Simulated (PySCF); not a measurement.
**CH$_{5}$NOSi, SMILES `C#N.[SiH3]O`: what the electrons do**

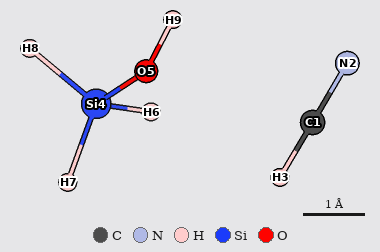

The molecule, with its atoms numbered as below.

Cartesian coordinates (Å):

```
C1       2.1294   -0.4461    0.3262
N2       2.6666    0.1680   -0.4677
H3       1.6258   -1.0121    1.0638
Si4     -1.6645   -0.2315   -0.1407
O5      -0.4754    0.7395    0.3962
H6      -1.1513   -1.1301   -1.1767
H7      -2.0122   -0.9429    1.0809
H8      -2.7740    0.5543   -0.6767
H9      -0.0254    1.3568   -0.1742
```

Part 1: Weak contacts

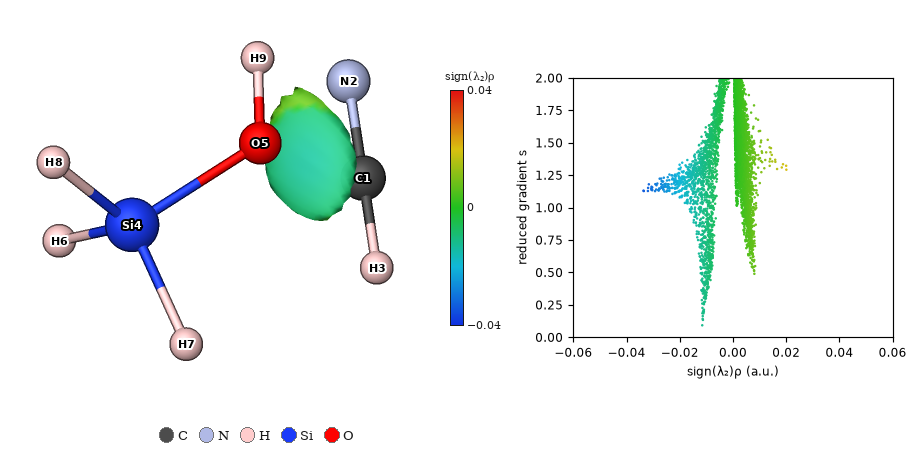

Non-covalent interaction surfaces between the fragments (reduced density gradient s = 0.6, coloured by sign(λ₂)ρ in a.u.; trimmed to the region between the fragments where ρ is under 0.06 a.u.). Fragment A: HCN (atoms 1–3); fragment B: SiH4O. The plot gives s against sign(λ₂)ρ for grid points between the fragments.

PySCF calculation, TPSS/6-31+G*, gas phase; geometry: GFN2-xTB.

Interpret the surfaces between the fragments.

Answer. Bond critical points between the fragments: C1···O5, 2.86 Å, ρ = 0.012 a.u. It is weak and appears green (van der Waals range). The pose is a local one from a semi-empirical search, not shown to be the most stable.

How strongly are they bound?

Answer. The counterpoise-corrected interaction energy of the frozen fragments is −1.1 kcal/mol without dispersion correction and −2.6 kcal/mol with D3(BJ). The pair geometry is semi-empirical, not a minimum at this level.

Part 2: Binding density

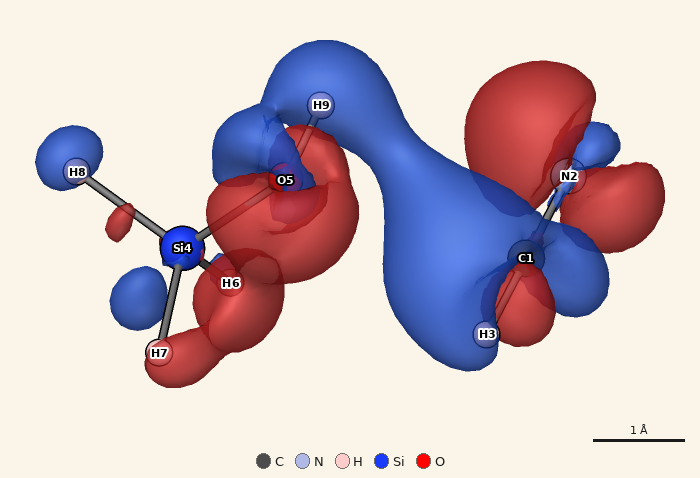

Density of the complex less the densities of the two fragments at the same geometry, ±0.002 e/Å³ (red: gain, blue: loss). Fragment A: HCN (atoms 1–3); fragment B: SiH4O.

How is the density rearranged on binding?

Answer. Hirshfeld charges show 0.005 e passing from B to A. By Hirshfeld charges, electrons gather most on N2 (−0.022 e) and leave C1 most (+0.012 e); 0.06 e is displaced in all, which induces a dipole of 0.22 D.

Part 3: Excited states

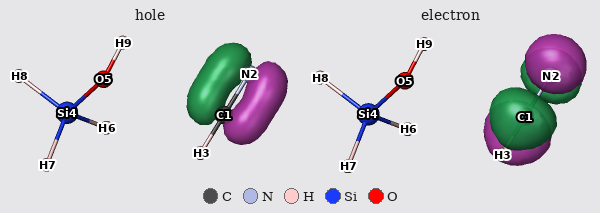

Leading natural transition orbital pair of S₂ (TDA singlet states); the surfaces enclose about 70 % of each orbital's density.

Level of theory: LC-wPBE/def2-SVP (PySCF), at a geometry from GFN2-xTB. Without diffuse functions Rydberg states are missing, so the states' numbers hold for this basis only.

Where does the state lie, and where do hole and electron sit?

Answer. 8.20 eV (151 nm), f = 0.000 (very weak); the leading pair carries 68 %; hole on N2 (52 %) and C1 (42 %), electron on C1 (46 %), N2 (44 %) and H3 (8 %) (shares are of the whole state, not of the leading pair alone); their centroids lie 0.2 Å apart. In canonical orbitals it is mainly HOMO−2 → LUMO+1 (41 %). The HOMO–LUMO gap is 14.33 eV.

The PySCF runs shown took 60 s and 2.8 min on 1 thread of Arm Neoverse N1, with other jobs on the host.
